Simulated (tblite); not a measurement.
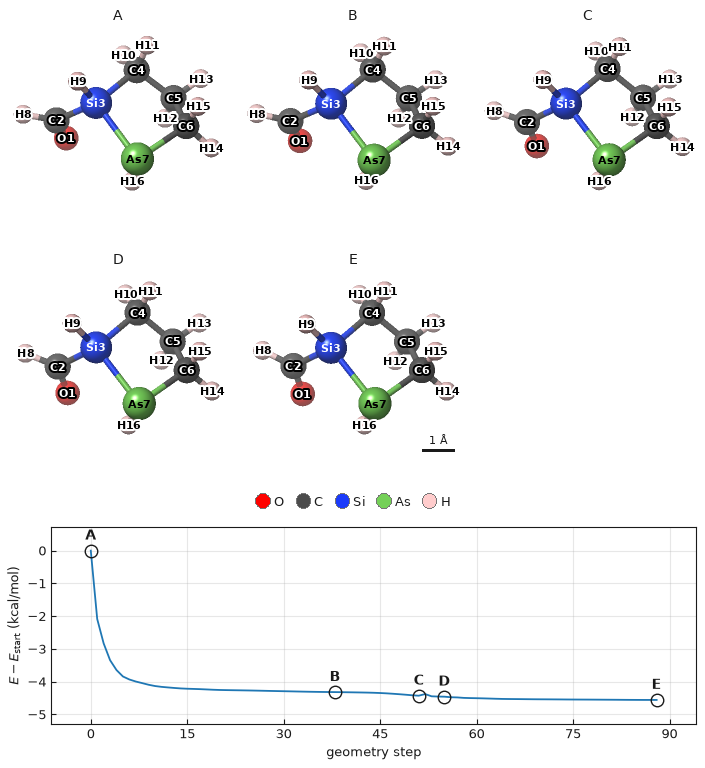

Frames of a relaxation of C$_{4}$H$_{9}$AsOSi, marked on the history of the run. The picture is a ball-and-stick view, seen face on.

The calculation used tblite 0.8.0, GFN2-xTB geometry optimisation, gas phase. 

Describe the path.

After 88 geometry steps the energy has fallen by 4.56 kcal/mol. H8 moves most after the best rigid fit: 0.47 Å. By element the largest moves are H 0.47 Å, O 0.43 Å, Si 0.13 Å, C 0.12 Å, As 0.10 Å. Some distances before and after: C2–Si3 1.837 → 1.925 Å, Si3–C4 1.861 → 1.918 Å, As7–H16 1.549 → 1.501 Å, C4–H11 1.122 → 1.092 Å. Among the angles between lasting bonds that change: As7–Si3–H9 112.1° → 123.6°, C2–Si3–H9 112.4° → 107.4°, C2–Si3–C4 110.7° → 106.3°. Among other motions, torsion angles change about C2–Si3 by about 25°. From step 0 to 38: H9 moves most (0.14 Å), energy −4.32 kcal/mol. From step 38 to 51: O1 moves most (0.20 Å), energy −0.11 kcal/mol. From step 51 to 55: O1 moves most (0.11 Å), energy −0.03 kcal/mol. From step 55 to 88: H8 moves most (0.15 Å), energy −0.10 kcal/mol.

```csv
step,"E − E(0), kcal/mol"
0,0.00
1,-2.09
2,-2.83
3,-3.34
4,-3.64
5,-3.84
6,-3.93
7,-3.99
8,-4.04
9,-4.09
10,-4.13
14,-4.21
18,-4.24
22,-4.26
26,-4.27
31,-4.29
35,-4.31
39,-4.32
43,-4.33
47,-4.37
51,-4.43
55,-4.46
59,-4.50
63,-4.52
67,-4.53
72,-4.54
76,-4.54
80,-4.55
84,-4.55
88,-4.56
```

Run time: the GFN2-xTB geometry optimisation behind this (16 atoms in its input) took 0.54 s on one thread of Arm Neoverse V2, with a peak memory of 0.18 GiB. The host was shared with other jobs.
